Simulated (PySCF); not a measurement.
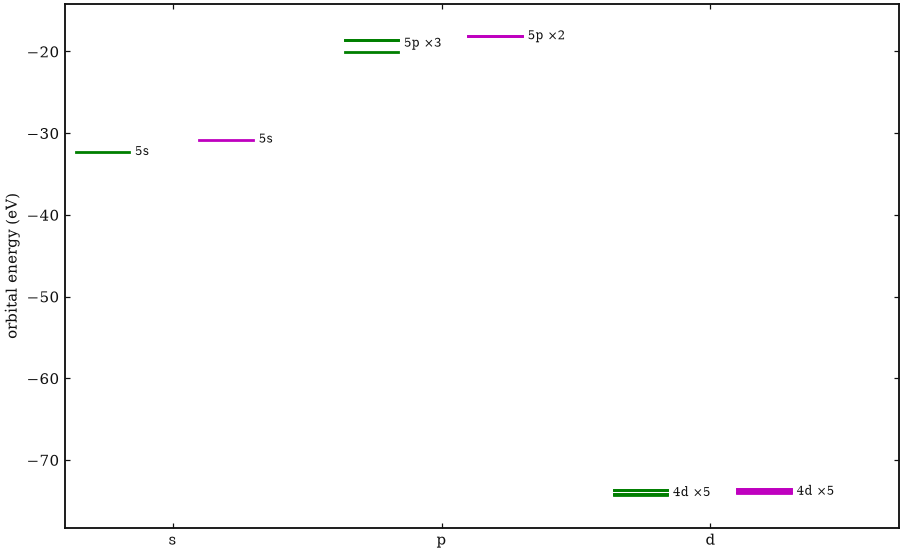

Fig. 1: Orbital energies of the mean field, from the top down to −74.3 eV, by angular momentum, α spin at the left of each column and β at the right; ×n counts the orbitals under one label. The highest filled orbital is 5p β at −18.2 eV, the lowest empty one p β at −15.0 eV.

Run report: Xe⁺, atomic calculation

- system: Xe⁺, configuration 1s2 2s2 2p6 3s2 3p6 3d10 4s2 4p6 4d10 5s2 5p5, multiplicity 2.
- method: unrestricted r2SCAN0, x2c-QZVPPall plus 1 even-tempered diffuse shell per l, spin-free X2C-1e, Gaussian nucleus (PySCF)

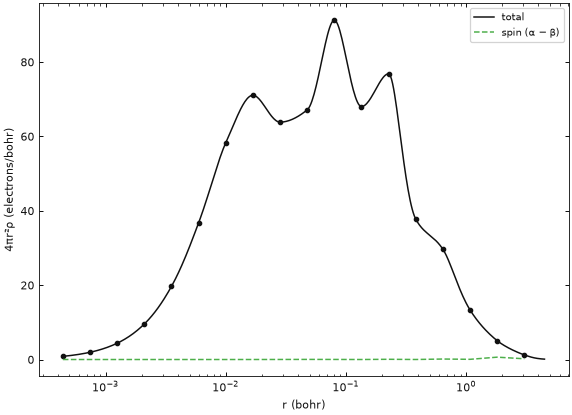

Fig. 2: Spherically averaged radial density 4πr²ρ of the mean field and its spin part; markers are the stored points, which are sparse, and the line is a monotone interpolation between them. The largest stored value is 91.2 electrons/bohr at r = 0.080 bohr. Root-mean-square radii of the shells: 3p 0.327, 4s 0.762, 4p 0.816, 4d 0.946, 5s 1.95, 5p 2.33 bohr.

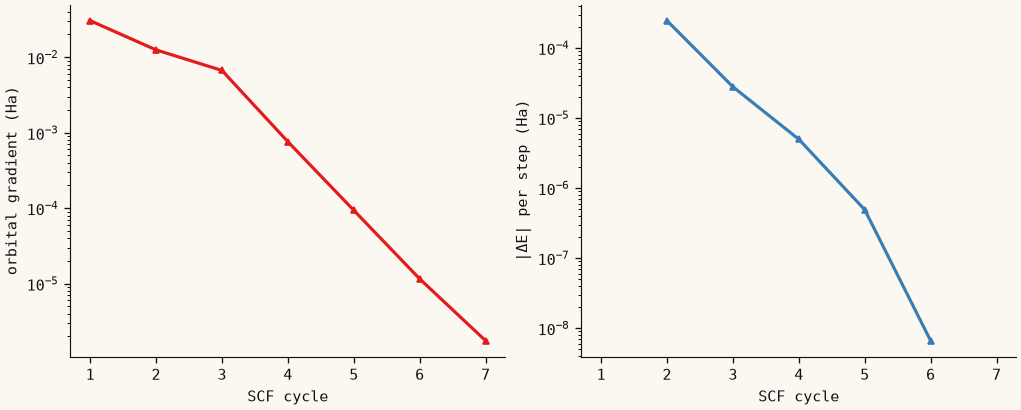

Fig. 3: Convergence: orbital gradient and change of the energy from step to step (the smallest changes aren't drawn) against the SCF cycle. The residual falls at every step. It goes from 0.030 to 1.8×10⁻⁶ in 7 steps.

Input and output of the run follow.

### Input
```python
from pyscf import gto, scf, dft, mp, cc
import basis_set_exchange as bse
mol = gto.M(atom="Xe 0 0 0", charge=1, spin=1, symmetry="D2h",
            basis=gto.basis.parse(bse.get_basis("x2c-QZVPPall", elements=["Xe"], fmt="nwchem", augment_diffuse=1)),
            nucmod="G")
mf = dft.UKS(mol, xc="HYB_MGGA_XC_R2SCAN0").sfx2c1e()
mf.irrep_nelec = {'Ag': (9, 9), 'B1g': (2, 2), 'B2g': (2, 2), 'B3g': (2, 2), 'B1u': (4, 4), 'B2u': (4, 4), 'B3u': (4, 3)}
mf.kernel()
```

The script is an equivalent of what the driver set up; the driver started from orbitals of its own, so the log can be shorter than this script's would be, and it computed the properties (radii, ⟨L²⟩, response) afterwards. It held the occupations shell by shell, which the script's counts by irreducible representation don't always enforce.

### Log (extracts)
```
damping factor = 0
level_shift factor = 0
DIIS = <class 'pyscf.scf.diis.CDIIS'>
diis_start_cycle = 1
diis_space = 10
diis_damp = 0
SCF conv_tol = 1e-09
SCF conv_tol_grad = None
number electrons alpha = 27  beta = 26
XC functionals = HYB_MGGA_XC_R2SCAN0
    M. Bursch, H. Neugebauer, S. Ehlert, and S. Grimme.,  J. Chem. Phys. 156, 134105 (2022)
cycle= 1 E= -7446.07496042292  delta_E= -0.0125  |g|= 0.0305  |ddm|= 0.222
cycle= 2 E= -7446.07520576439  delta_E= -0.000245  |g|= 0.0125  |ddm|= 0.037
cycle= 3 E= -7446.07523363795  delta_E= -2.79e-05  |g|= 0.00668  |ddm|= 0.0158
cycle= 4 E= -7446.0752386052  delta_E= -4.97e-06  |g|= 0.000761  |ddm|= 0.00337
cycle= 5 E= -7446.0752390956  delta_E= -4.9e-07  |g|= 9.39e-05  |ddm|= 0.00118
cycle= 6 E= -7446.07523910221  delta_E= -6.61e-09  |g|= 1.16e-05  |ddm|= 0.000168
cycle= 7 E= -7446.07523910229  delta_E= -8.09e-11  |g|= 1.76e-06  |ddm|= 2.37e-05
converged SCF energy = -7446.07523910229  <S^2> = 0.755797  2S+1 = 2.0057886
```

### Summary

| quantity | value |
| --- | --- |
| outcome | converged |
| total energy | −7446.0752 hartree |
| ⟨S²⟩ | 0.756 |
| ⟨L²⟩ | 2.03 |
| SCF iterations | 7 |
| hardware | 1 CPU thread, shared host |
| CPU time | 12 s (integrals apart) |

### Remarks

Radii and densities are those of the two-component orbitals, without the picture-change correction, so the innermost s shells come out slightly too small (about 1 % for 1s near Z = 40, more for heavier atoms).
